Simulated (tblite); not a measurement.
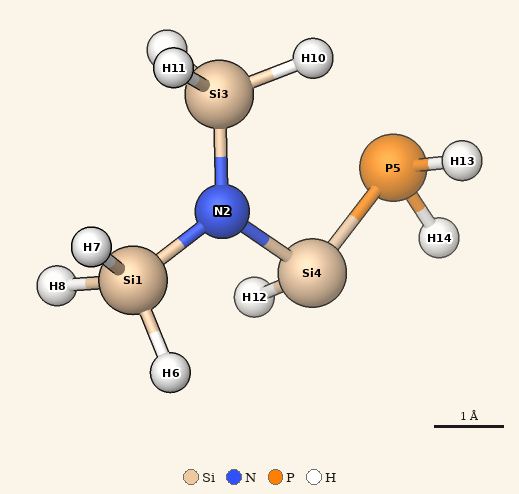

Figure 1. The structure as given in the input (ball-and-stick view, seen at a tilt; atoms are numbered from 1 in the order of the input). Bond lengths as drawn: H–P 1.37 to 1.38 Å, H–Si 1.46 to 1.52 Å, N–Si 1.70 to 1.84 Å and P–Si 2.25 Å.

# Relaxed scan of Si3PNH9 (charge −1)

Si3PNH9, charge −1, SMILES [SiH3]N([SiH3])[SiH-]P, computed with GFN2-xTB relaxed scan under a harmonic restraint, gas phase (tblite 0.8.0).

## Input file
```
{"job": {"xc": "GFN2-xTB", "basis": "xTB", "coordinate": [["t", [11, 1, 4, 3], 0.3333333333333333], ["t", [1, 4, 11, 3], 0.3333333333333333], ["t", [4, 11, 1, 3], 0.3333333333333333]], "kind": "drive"}, "charge": -1, "multiplicity": 1}
Si    -1.786905    -1.231141     0.123314
N     -0.516941    -0.096993     0.142944
Si    -0.631434     1.465617    -0.535471
Si     1.090807    -0.829548     0.643984
P      2.716947     0.532490    -0.118062
H     -1.474243    -2.239739     1.133780
H     -3.064326    -0.570198     0.435706
H     -2.000305    -1.919428    -1.166363
H     -0.516288     1.498051    -2.007093
H      0.385431     2.334880     0.057915
H     -1.959658     2.023582    -0.209084
H      1.236261    -1.764542    -0.544662
H      2.870088     1.201358     1.076879
H      3.649889    -0.404861     0.255861
```

The first line tells a small driver script what to run in tblite; the rest is the geometry in Å.

Hardware: 1 CPU thread, shared host.

Launch command:
```bash
OMP_NUM_THREADS=1 python <driver script> task.json out
```

## The program's output
```
point  coordinate     E/eV
  0    -56.100     -420.76287
```

## Key numbers

- outcome: converged
- peak memory: 0.18 GiB

Cost: the tblite run behind this (14 atoms in its input) took 0.43 s on one thread of Arm Neoverse V2. The machine was shared, so the time is rough.
